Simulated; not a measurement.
# Structure: 2H-WSSe bilayer, 2H (AA')

2H-WSSe bilayer, 2H (AA'); a = 3.218 Å in the plane. The atoms were relaxed with PBE with D3(BJ) dispersion.

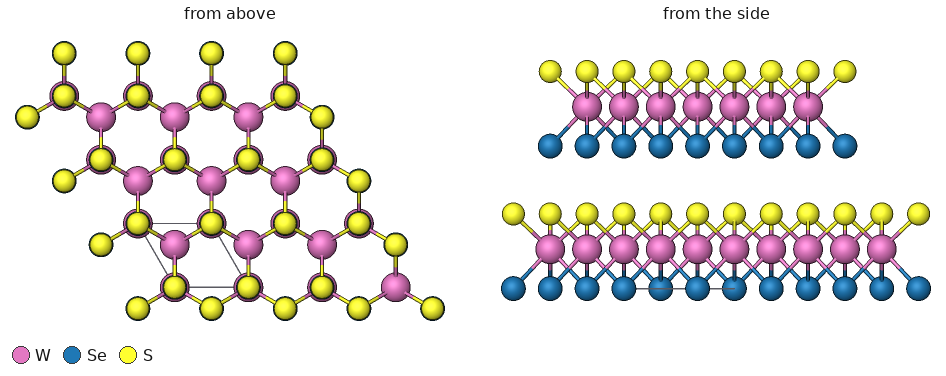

Two layers lie on one another. The gap between them, from the highest nuclei of one to the lowest of the next, measures 2.97 Å, and no bonds cross it. The closest atoms on its two sides are 3.50 Å apart. Around each W lie three Se and three S, at the corners of a trigonal prism, 2.41–2.53 Å away. Seen from above, the lower neighbours of W hide right under the upper ones, as in any trigonal prism that stands upright.

Measured cost: 70 s on 4 threads of Arm Neoverse V2, shared host (relaxation of atoms, PBE-D3(BJ), WSeS, 6 atoms, charge +0.053818, k-mesh 18×18×1, cutoff 420 eV).
